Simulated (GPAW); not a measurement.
# 1T-TiS2 monolayer: dipole along the normal against field, fitted and tested on a withheld row

System: 1T-TiS2 monolayer, 2 S and 1 Ti in the cell. Cell as run: a = 3.408, b = 3.408, c = 20.854 Å, angles 90.0, 90.0, 120.0°, 3 atoms. From the study “1T-TiS2 monolayer in an electric field”.

Method: GPAW, PAW setups; layer in a repeated cell with vacuum, relaxation of atoms and in-plane cell; induced dipole against applied field (GPAW 26.7.0). Settings shared by all rows: cutoff 400 eV. A level lies at the Fermi level, so the layer came out without a gap at this level of theory, however far the next level lies. The runs had no spin polarisation, so a magnetic state, which thin layers of d-metal atoms can have, wasn't tested. The layer's cell and atoms come from the relaxation; spin-orbit coupling and temperature are left out.

Computed values, one withheld:

| field (V/Å) | dipole along the normal (e·Å) |
| --- | --- |
| -0.2 | -0.0536 |
| -0.1 | -0.0268 |
| -0.05 | -0.0134 |
| 0 | 0.0005 |
| 0.05 | 0.0134 |
| 0.1 | 0.0268 |
| 0.2 | 0.0536 |
| 0.3 | ? |

Q: Choose a law, fit it, and give the withheld dipole along the normal (field = 0.3 V/Å).

**Law.** In a weak field the induced dipole is proportional to the field, so the points should lie on a straight line whose intercept is the permanent dipole. In symbols, p = c0 + c1 F, with dipole along the normal in e·Å.

**Fit.** Least squares on 7 rows: the means are -3.9651e-18 for F and 7.1429e-5 for the value; the sums about the means are Sxx = 0.105 and Sxy = 0.02814. So c1 = Sxy/Sxx = 0.268 and c0 = 7.1429e-5 − c1 × (-3.9651e-18) = 7.1429e-5.

| field (V/Å) | computed | fit | computed − fit |
| --- | --- | --- | --- |
| -0.2 | -0.0536 | -0.05353 | -0.00007 |
| -0.1 | -0.0268 | -0.02673 | -0.00007 |
| -0.05 | -0.0134 | -0.01333 | -0.00007 |
| 0 | 0.0005 | 0.00007 | 0.00043 |
| 0.05 | 0.0134 | 0.01347 | -0.00007 |
| 0.1 | 0.0268 | 0.02687 | -0.00007 |
| 0.2 | 0.0536 | 0.05367 | -0.00007 |

The slope, 0.268 e Å²/V, is the response of the cell; times 14.40 eV Å it is a polarisability volume α of 3.86 Å³. Over the cell's area of 10.06 Å², 4πα/A = 4.82 Å, which in a slab model is d (1 − 1/ε).

**Prediction.** At field = 0.3 V/Å the law predicts 0.08047 e·Å. The computed value is 0.0804 e·Å, within one unit of its last digit of the prediction. The row lies beyond the fitted rows, so this is an extrapolation. The miss is of the size of the rounding of the printed values.

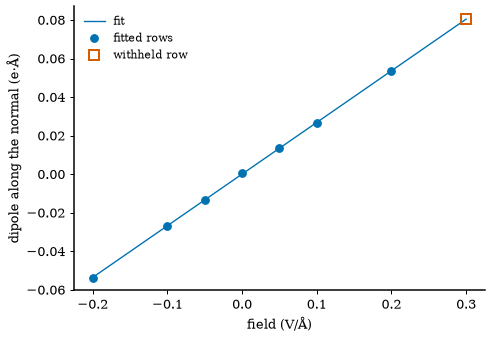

The rows, the fitted law and the withheld row.

Measured cost of this study's runs, whether or not they are used above (GPAW, whole script, PBE, TiS2, 3 atoms, k-mesh 9×9, cutoff 400 eV): 8 runs, 18 to 67 s each, on 1 thread of Arm Neoverse V1, shared host.

[Hosts, paths, dates, database ids (printed as entryN), source tags and the programs' standing remarks are cut or masked in the printed files.]
